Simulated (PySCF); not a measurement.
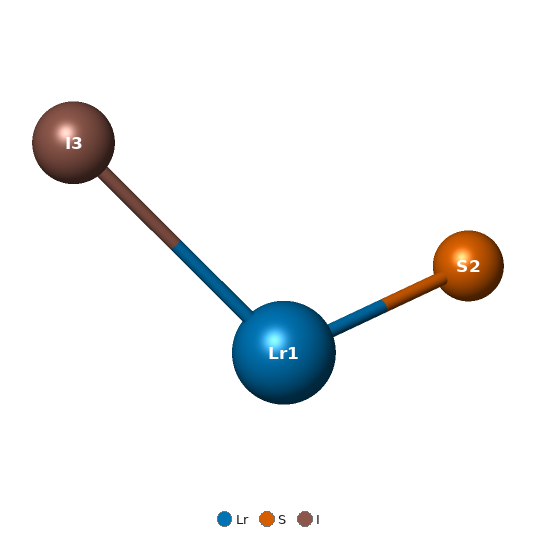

Charge 0, singlet. Sticks follow a distance rule. Harmonic vibrations computed with RKS-based B3LYP, Lr Stuttgart RSC 1997 with ECP60, S def2-SVP, I def2-SVP with ECP28; scalar-relativistic core potentials; density fitting (PySCF 2.14.0) at a stationary point of the same level.

Question: Is this a minimum or a saddle point?

Answer: A minimum: no imaginary frequency, and the lowest mode lies at 74 cm⁻¹.

Question: List the wavenumbers.

Answer: 3 modes: 74, 161, 434 cm⁻¹.

The search tried a few shapes and spins; others may lie lower.

Time and hardware: the PySCF run behind this (3 atoms in its input) took 1.7 min (wall time) on 4 threads of Arm Neoverse V1. The host was shared with other jobs, which can slow a run.
